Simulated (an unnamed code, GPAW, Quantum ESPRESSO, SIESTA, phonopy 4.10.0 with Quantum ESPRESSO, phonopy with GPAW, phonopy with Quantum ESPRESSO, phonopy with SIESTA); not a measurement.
**TaBe (Pm-3m): frozen phonons in the unit cell**

Wanted: relaxed cell and Γ modes of TaBe (Pm-3m), from more than one program.

Calculated with Quantum ESPRESSO 7.5; DFT PBEsol, scalar-relativistic, plane waves, PseudoDojo norm-conserving pseudopotentials (first level).

The structure was built from a prototype and need not be the compound's stable phase.

### Step 1. Starting point

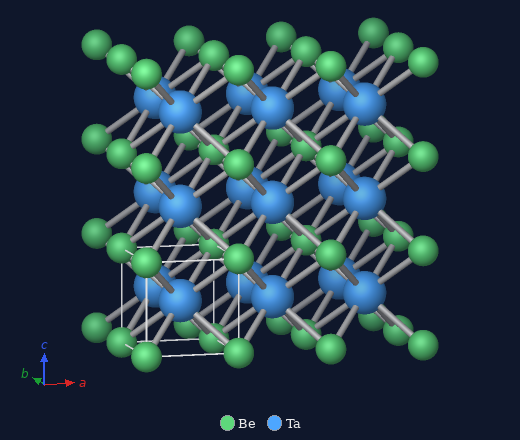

The cell as given, slightly off an axis (beryllium green, tantalum blue). 3×2×3 cells are drawn. Some periodic images of atoms are drawn too.

### Step 2. A probe with smearing

A cheap run with smearing and empty bands tells whether the crystal has a gap, which sets the smearing width and the k meshes later on.

This step: DFT PBEsol, scalar-relativistic, plane waves, PAW; PAW set soft_1 (unnamed code).

input.yaml reads:

```yaml
crystal:
  lattice:
    - [2.91227457, 0.0, 0.0]
    - [0.0, 2.91227457, 0.0]
    - [0.0, 0.0, 2.91227457]
  atoms:
    - { symbol: Be, position: [0.0, 0.0, 0.0] }
    - { symbol: Ta, position: [0.5, 0.5, 0.5] }
kpoints:
  mp_grid: { grid: [6, 6, 6] }
hamiltonian:
  xc: pbesol
  pseudopotentials: { kind: paw, paw: { folder: soft_1 }, xc_functional: pbe }
scf:
  occupations: { method: gaussian, width: 0.1 }
output:
  forces: true
  stress: true
  eigenvalues: true
```

Started as:

```
$ dft run input.yaml --threads 4 --pin off --max-ram 9216MiB --backend cpu --events-out ev --progress --plain --runs-dir out
```

Numbers of over 12 decimals in the logs are rounded to 6 here.

What it wrote:

```text
Engine: dft, x86_64-unknown-linux-gnu
Pseudopotentials: kind: paw
Pseudopotential: Be, paw, valence charge 2, recommended cutoff 420 eV (normal), soft_1/Be.paw
Pseudopotential: Ta, paw, valence charge 13, recommended cutoff 420 eV (normal), soft_1/Ta.paw
Functional definition: PBEsol
  exchange = pbesol_x
  correlation = pbesol_c
Crystal: 2 atoms, lattice volume = 24.700 Å³
Basis set: ecut = 420 eV, 461 PW (Γ), exchange–correlation on 40×40×40 points (8 copies of the dense FFT grid, shifted against one another)
Bands: 12, of which v1, the nominal top of the filled ones, is band 8 counted from 1 (7 counted from 0)
Symmetry: 48 space group operations
Space group: Pm-3m (ITA 221), of the structure as read, at distance tolerance 2.9e-5 Å
k-points: 20 of 216
Non-local potential: Be, projectors of the file, l = 0: 2, l = 1: 2, l = 2: 1
Non-local potential: Ta, projectors of the file, l = 0: 3, l = 1: 2, l = 2: 2, l = 3: 1
[...]
E_ewald      = -1316.595697
  E_core_change = 0.223244  (= ΣΔE_core)
  E_smearing   = -0.020615  (= −TS)
  E_closure    = -0.000000  (closes the sum)
  Σ components = -9897.428110   (vs F -9897.428110, Δ=0.00e0)
--- Forces (eV/Å), atoms counted from 1 ---
  atom   1  Be    -0.00000000     0.00000000     0.00000000
  atom   2  Ta     0.00000000    -0.00000000     0.00000000
  max |Σ_I F_I| component: 2.17e-29 eV/Å
--- Stress (GPa, compression-positive) ---
       12.182827       0.000000       0.000000
        0.000000      12.182827       0.000000
        0.000000       0.000000      12.182827
  P = ⅓ Tr σ = 12.1828 GPa (121.828 kbar)
--- Band table (eV; the first three rows and the last of 20) ---
  k-point 0: bands = [... 4 lower, 6.7988, 13.5092, 13.5092, 20.6642, 20.6642, 20.6642, 21.5771, 21.5771]
  k-point 1: bands = [... 4 lower, 7.4040, 13.7399, 13.7441, 18.6129, 18.6129, 20.7731, 20.9966, 23.8925]
  k-point 2: bands = [... 4 lower, 8.8300, 13.4314, 14.2777, 16.9083, 16.9083, 21.0013, 21.5373, 26.6177]
  k-point 19: bands = [... 4 lower, 11.5840, 11.5840, 11.5840, 19.6777, 23.3945, 23.3945, 23.5118, 23.5118]
[key lines of the parts left out:]
SCF converged after 6 iterations
Free energy (F): -9897.428110 eV
Fermi energy:    16.256130 eV
```

Elapsed: 1.2 s, on 4 threads of Intel Xeon 6975P-C (Granite Rapids), shared host; peak memory 0.43 GiB.

Worked out from the results:

```yaml
pressure: 12.18 GPa
volume_per_atom: 12.35 Å³
gap_on_the_k_mesh: 0 eV
```

No gap opens on this mesh, so smearing is kept; the start stands at 12 GPa.

### Step 3. Relaxing the cell, Quantum ESPRESSO PBEsol

A level has its own equilibrium cell, which is sought here; levels that aren't relaxed below take the first one's cell. Plane waves with PseudoDojo NC potentials: the basis doesn't move with the atoms and converges with the cutoff.

This step: DFT PBEsol, scalar-relativistic, plane waves, PseudoDojo norm-conserving pseudopotentials (Quantum ESPRESSO 7.5).

relax.py reads:

```python
import os
import numpy as np
from ase.io import read, write
from ase.calculators.espresso import Espresso, EspressoProfile
from ase.constraints import FixSymmetry
from ase.optimize import BFGS
from ase.filters import FrechetCellFilter

def calculator(label):
    return Espresso(profile=EspressoProfile(command='mpirun -n 4 pw.x -nk 4', pseudo_dir=os.path.abspath('pseudo')), directory=label,
                    pseudopotentials={'Be': 'Be.upf', 'Ta': 'Ta.upf'}, kpts=(14, 14, 14),
                    input_data=dict(ecutwfc=92.0, ecutrho=368.0, occupations='smearing', smearing='fd', degauss=0.00735, conv_thr=1e-10,
                                    mixing_beta=0.7, electron_maxstep=200, tprnfor=True, tstress=True))

atoms = read('POSCAR')
atoms.set_constraint(FixSymmetry(atoms, symprec=1e-3))
atoms.calc = calculator('relax')
opt = BFGS(FrechetCellFilter(atoms), trajectory='relax.traj')
if not opt.run(fmax=0.002, steps=80):
    raise RuntimeError('relaxation not converged')
print('cell', atoms.cell.cellpar().round(4), 'volume per atom', round(atoms.get_volume() / len(atoms), 4))
```

POSCAR reads:

```
Be Ta
 1.0000000000000000
     2.9122745700000001    0.0000000000000000    0.0000000000000000
     0.0000000000000000    2.9122745700000001    0.0000000000000000
     0.0000000000000000    0.0000000000000000    2.9122745700000001
 Be  Ta 
   1   1
Direct
  0.0000000000000000  0.0000000000000000  0.0000000000000000
  0.4999999999999999  0.4999999999999999  0.4999999999999999
```

Started as:

```
$ python relax.py
```

What it wrote:

```text
[clock times left out]
Step          Energy          fmax
BFGS:    0    -2148.457025        0.911471
BFGS:    1    -2148.486521        0.598461
BFGS:    2    -2148.509776        0.028495
BFGS:    3    -2148.509834        0.000974
cell [ 2.9699  2.9699  2.9699 90.     90.     90.    ] volume per atom 13.0972
```

Step by step:

| step | energy less that of the first step (eV) | volume (Å³) |
| --- | --- | --- |
| 1 | 0.0000 | 24.70 |
| 2 | -0.0295 | 25.19 |
| 3 | -0.0528 | 26.15 |
| 4 | -0.0528 | 26.19 |

| conventional cell, symmetrised | before | after | change |
| --- | --- | --- | --- |
| a (Å) | 2.912 | 2.970 | +2.0 % |
| b (Å) | 2.912 | 2.970 | +2.0 % |
| c (Å) | 2.912 | 2.970 | +2.0 % |
| volume (Å³/atom) | 12.35 | 13.10 | +6.1 % |

Final coordinates:

```
CELL_PARAMETERS angstrom
2.96986 0.00000 0.00000
0.00000 2.96986 0.00000
0.00000 0.00000 2.96986
ATOMIC_POSITIONS crystal
Be 0.00000 0.00000 0.00000
Ta 0.50000 0.50000 0.50000
```

Worked out from the results:

- volume per atom: 13.10 Å³

The cutoff is raised for this step, since the stress converges more slowly than the forces and a low one would shrink the cell.

### Step 4. Displaced cells, Quantum ESPRESSO PBEsol (own cell)

At the zone centre all cells move alike, so single atoms of the unit cell are moved, by 0.03 Å along the few directions that symmetry leaves unlike.

forces.py reads:

```python
import os
import numpy as np
from ase.io import read, write
from ase.calculators.espresso import Espresso, EspressoProfile
from glob import glob

def calculator(label):
    return Espresso(profile=EspressoProfile(command='mpirun -n 4 pw.x -nk 4', pseudo_dir=os.path.abspath('pseudo')), directory=label,
                    pseudopotentials={'Be': 'Be.upf', 'Ta': 'Ta.upf'}, kpts=(14, 14, 14),
                    input_data=dict(ecutwfc=76.0, ecutrho=304.0, occupations='smearing', smearing='fd', degauss=0.00735, conv_thr=1e-10,
                                    mixing_beta=0.7, electron_maxstep=200, tprnfor=True, tstress=False))

forces = []
for name in sorted(glob('POSCAR-*')):
    atoms = read(name, format='vasp')
    atoms.calc = calculator(name.replace('POSCAR', 'disp'))
    forces.append(atoms.get_forces())
    print(name, 'energy', round(atoms.get_potential_energy(), 6), 'eV  largest force', round(float(abs(forces[-1]).max()), 5), 'eV/A', flush=True)
np.save('forces.npy', np.array(forces))
```

POSCAR reads:

```
Be Ta
 1.0000000000000000
     2.9698605999999992    0.0000000000000000    0.0000000000000000
     0.0000000000000000    2.9698605999999992    0.0000000000000000
     0.0000000000000000    0.0000000000000000    2.9698605999999992
 Be  Ta 
   1   1
Direct
  0.0000000000000000  0.0000000000000000  0.0000000000000000
  0.4999999999999999  0.4999999999999999  0.4999999999999999
```

displace.py reads:

```python
import phonopy
from phonopy.interface.calculator import read_crystal_structure, write_supercells_with_displacements

cell, info = read_crystal_structure('POSCAR', interface_mode='vasp')
ph = phonopy.Phonopy(cell, supercell_matrix=[1, 1, 1], primitive_matrix='P')
ph.generate_displacements(distance=0.03)
write_supercells_with_displacements('vasp', ph.supercell, ph.supercells_with_displacements)
ph.save('phonopy_disp.yaml')
print(len(ph.supercells_with_displacements), 'displaced supercells of', len(ph.supercell), 'atoms')
```

Started as:

```
$ python displace.py
$ python forces.py
```

What it wrote:

```text
POSCAR-001 energy -2148.499887 eV  largest force 0.23329 eV/A
POSCAR-002 energy -2148.499902 eV  largest force 0.23293 eV/A
```

Hardware: 4 MPI ranks.

The largest force component is 0.23 eV/Å.

### Step 5. From forces to phonons, Quantum ESPRESSO PBEsol (own cell)

Forces over shifts give the constants, symmetry fills in the rest, and the drift of the forces is removed so that the acoustic modes vanish at Γ.

phonons.py reads:

```python
import numpy as np
import phonopy

ph = phonopy.load('phonopy_disp.yaml', produce_fc=False, is_nac=False)
f = np.load('forces.npy')
ph.forces = f - f.mean(axis=1, keepdims=True)
ph.produce_force_constants()
ph.symmetrize_force_constants()
ph.run_qpoints([[0, 0, 0]])
print('THz', np.round(ph.qpoints.frequencies[0], 3))
ph.set_irreps([0, 0, 0], degeneracy_tolerance=0.05)
ph.show_irreps()
```

Started as:

```
$ python phonons.py
```

What it wrote:

```text
THz [-0.     0.     0.    14.873 14.873 14.873]

-------------------------------
  Irreducible representations
-------------------------------
q-point: [0. 0. 0.]
Point group: m-3m
Point group at q-point: m-3m

Original rotation matrices:

     1         2         3         4         5         6
 --------  --------  --------  --------  --------  --------
  1  0  0  -1  0  0   0 -1  0   0  1  0  -1  0  0   1  0  0
  0  1  0   0 -1  0   1  0  0  -1  0  0   0 -1  0   0  1  0
  0  0  1   0  0 -1   0  0  1   0  0 -1   0  0  1   0  0 -1

     7         8         9        10        11        12
 --------  --------  --------  --------  --------  --------
  0  1  0   0 -1  0   1  0  0  -1  0  0   0 -1  0   0  1  0
 -1  0  0   1  0  0   0 -1  0   0  1  0  -1  0  0   1  0  0
  0  0  1   0  0 -1   0  0 -1   0  0  1   0  0 -1   0  0  1

    13        14        15        16        17        18
 --------  --------  --------  --------  --------  --------
 -1  0  0   1  0  0   0  1  0   0 -1  0   0  0  1   0  0 -1
  0  1  0   0 -1  0   1  0  0  -1  0  0   1  0  0  -1  0  0
  0  0 -1   0  0  1   0  0 -1   0  0  1   0  1  0   0 -1  0

    19        20        21        22        23        24
 --------  --------  --------  --------  --------  --------
  0  0  1   0  0 -1   0  0  1   0  0 -1   0  0  1   0  0 -1
  0 -1  0   0  1  0  -1  0  0   1  0  0   0  1  0   0 -1  0
  1  0  0  -1  0  0   0 -1  0   0  1  0  -1  0  0   1  0  0

    25        26        27        28        29        30
 --------  --------  --------  --------  --------  --------
  0  0 -1   0  0  1   0  0 -1   0  0  1   0  0 -1   0  0  1
  1  0  0  -1  0  0   0 -1  0   0  1  0  -1  0  0   1  0  0
  0 -1  0   0  1  0  -1  0  0   1  0  0   0  1  0   0 -1  0

    31        32        33        34        35        36
 --------  --------  --------  --------  --------  --------
  0  0 -1   0  0  1   0  1  0   0 -1  0   1  0  0  -1  0  0
[...]
37        38        39        40        41        42
 --------  --------  --------  --------  --------  --------
[...]
43        44        45        46        47        48
 --------  --------  --------  --------  --------  --------
[...]
Transformation matrix:

 1.000  0.000  0.000
 0.000  1.000  0.000
 0.000  0.000  1.000

Rotation matrices after transformation matrix:

     E         i        C4        S4       C4^2       sgh
 --------  --------  --------  --------  --------  --------
[...]
C4        S4       C4^2       sgh       C2        sgd
 --------  --------  --------  --------  --------  --------
[...]
C4^2       sgh       C2        sgd       C3        S6
 --------  --------  --------  --------  --------  --------
[...]
C2        sgd       C3        S6        C4        S4
 --------  --------  --------  --------  --------  --------
[...]
C3        S6        C2        sgd       C3        S6
 --------  --------  --------  --------  --------  --------
[...]
C4        S4        C3        S6        C4        S4
 --------  --------  --------  --------  --------  --------
[...]
0  1  0   0 -1  0   0  0  1   0  0 -1   0  0  1   0  0 -1
  1  0  0  -1  0  0   1  0  0  -1  0  0   0 -1  0   0  1  0

    C3        S6        C2        sgd       C3        S6
 --------  --------  --------  --------  --------  --------
  0 -1  0   0  1  0  -1  0  0   1  0  0   0 -1  0   0  1  0
  0  0  1   0  0 -1   0  0  1   0  0 -1   0  0 -1   0  0  1
 -1  0  0   1  0  0   0  1  0   0 -1  0   1  0  0  -1  0  0

    C2        sgd       C3        S6        C4        S4
 --------  --------  --------  --------  --------  --------
 -1  0  0   1  0  0   0  1  0   0 -1  0   1  0  0  -1  0  0
  0  0 -1   0  0  1   0  0 -1   0  0  1   0  0 -1   0  0  1
  0 -1  0   0  1  0  -1  0  0   1  0  0   0  1  0   0 -1  0

Character table:

  1 (   0.000): T1u
    ( 3,   0.0) ( 3, 180.0) ( 1,   0.0) ( 1, 180.0) ( 1, 180.0) ( 1,   0.0)
    ( 1,   0.0) ( 1, 180.0) ( 1, 180.0) ( 1,   0.0) ( 1, 180.0) ( 1,   0.0)
    ( 1, 180.0) ( 1,   0.0) ( 1, 180.0) ( 1,   0.0) ( 0,   0.0) ( 0,   0.0)
    ( 1, 180.0) ( 1,   0.0) ( 0,   0.0) ( 0,   0.0) ( 1,   0.0) ( 1, 180.0)
    ( 0,   0.0) ( 0,   0.0) ( 1, 180.0) ( 1,   0.0) ( 0,   0.0) ( 0,   0.0)
    ( 1,   0.0) ( 1, 180.0) ( 0,   0.0) ( 0,   0.0) ( 1,   0.0) ( 1, 180.0)
    ( 0,   0.0) ( 0,   0.0) ( 1, 180.0) ( 1,   0.0) ( 0,   0.0) ( 0,   0.0)
    ( 1, 180.0) ( 1,   0.0) ( 0,   0.0) ( 0,   0.0) ( 1,   0.0) ( 1, 180.0)

  4 (  14.873): T1u
    ( 3,   0.0) ( 3, 180.0) ( 1,   0.0) ( 1, 180.0) ( 1, 180.0) ( 1,   0.0)
    ( 1,   0.0) ( 1, 180.0) ( 1, 180.0) ( 1,   0.0) ( 1, 180.0) ( 1,   0.0)
    ( 1, 180.0) ( 1,   0.0) ( 1, 180.0) ( 1,   0.0) ( 0,   0.0) ( 0,   0.0)
    ( 1, 180.0) ( 1,   0.0) ( 0,   0.0) ( 0,   0.0) ( 1,   0.0) ( 1, 180.0)
    ( 0,   0.0) ( 0,   0.0) ( 1, 180.0) ( 1,   0.0) ( 0,   0.0) ( 0,   0.0)
    ( 1,   0.0) ( 1, 180.0) ( 0,   0.0) ( 0,   0.0) ( 1,   0.0) ( 1, 180.0)
    ( 0,   0.0) ( 0,   0.0) ( 1, 180.0) ( 1,   0.0) ( 0,   0.0) ( 0,   0.0)
    ( 1, 180.0) ( 1,   0.0) ( 0,   0.0) ( 0,   0.0) ( 1,   0.0) ( 1, 180.0)
```

Numbers from this step:

* highest optical zone-centre mode (no LO-TO term): 496.1 cm⁻¹
* lowest optical zone-centre mode: 496.1 cm⁻¹

No LO-TO term; unit eigenvectors of the mass-weighted matrix. Modes at Γ, with each element's share of the kinetic energy:

| mode | frequency (cm⁻¹) | symmetry | Be % | Ta % |
| --- | --- | --- | --- | --- |
| 1 | 0.0 | T1u | 5 | 95 |
| 2 | 0.0 | T1u | 5 | 95 |
| 3 | 0.0 | T1u | 5 | 95 |
| 4 | 496.1 | T1u | 95 | 5 |
| 5 | 496.1 | T1u | 95 | 5 |
| 6 | 496.1 | T1u | 95 | 5 |

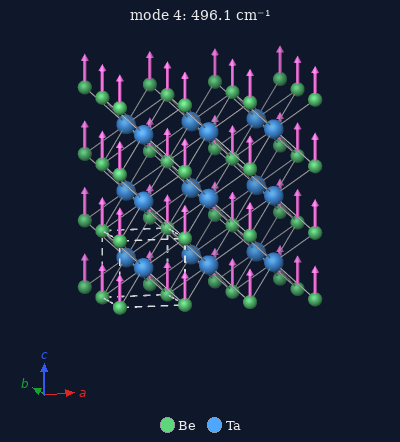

Displacement patterns of mode 4 at Γ; arrows are exaggerated. 3×2×3 cells are drawn. Some periodic images of atoms are drawn too.

The lowest optical mode at Γ lies at 496 cm⁻¹.

### Step 6. Displaced cells, SIESTA PBEsol TZP

Strictly confined atomic orbitals (TZP) keep the basis small; forces then carry an error of the basis and a ripple from the real-space grid.

This step: DFT PBEsol, numerical atomic orbitals (TZP), PseudoDojo norm-conserving pseudopotentials converted to PSML (SIESTA 5.4.2).

forces.py reads:

```python
import os
import numpy as np
from ase.io import read, write
from ase.units import Rydberg
from ase.calculators.siesta import Siesta
from ase.calculators.siesta.parameters import Species
from glob import glob

def calculator(label):
    return Siesta(label='siesta', directory=label, command='mpirun -n 4 siesta < PREFIX.fdf > PREFIX.out', xc='PBEsol', basis_set='TZP',
                  energy_shift=0.002 * Rydberg, mesh_cutoff=800 * Rydberg, spin='non-polarized', pseudo_path=os.path.abspath('pseudo'), symlink_pseudos=True,
                  species=[Species(symbol=e, basis_set='TZP', pseudopotential=e + '.psml') for e in ['Be', 'Ta']],
                  fdf_arguments={'kgrid.MonkhorstPack': ['14 0 0 0.0', '0 14 0 0.0', '0 0 14 0.0'], 'SCF.DM.Tolerance': 1e-6, 'MaxSCFIterations': 200, 'SCF.MustConverge': True,
                                 'ElectronicTemperature': '0.1 eV', 'SCF.Mixer.Weight': 0.2, 'SCF.Mixer.History': 8, 'Diag.ParallelOverK': True, 'PAO.Polarization.NonPerturbative': True,
                                 'Grid.CellSampling': ['0.5 0.5 0.0', '0.5 0.0 0.5', '0.0 0.5 0.5']})

forces = []
for name in sorted(glob('POSCAR-*')):
    atoms = read(name, format='vasp')
    atoms.calc = calculator(name.replace('POSCAR', 'disp'))
    forces.append(atoms.get_forces())
    print(name, 'energy', round(atoms.get_potential_energy(), 6), 'eV  largest force', round(float(abs(forces[-1]).max()), 5), 'eV/A', flush=True)
np.save('forces.npy', np.array(forces))
```

POSCAR is that of step 4.

displace.py is that of step 4.

Started as:

```
$ python displace.py
$ python forces.py
```

What it wrote:

```text
POSCAR-001 energy -2148.065364 eV  largest force 0.29613 eV/A
POSCAR-002 energy -2148.065365 eV  largest force 0.29635 eV/A
```

Worked out from the results:

```
net force left over, by displaced cell : 1.30e-4, 3.30e-4 eV/Å
```

The largest force component is 0.30 eV/Å.

(Part 1 of 2 ends here.)

[Host names and launcher messages were left out of these logs when they were recorded.]

[Logs are printed without paths, hosts, clocks, repeated set-up lines and the standing remarks that a program may print on its own settings, such as how far it seeks lower states.]

[Hosts, paths, dates, database ids (printed as entryN), source tags and the programs' standing remarks are cut or masked in the printed files.]
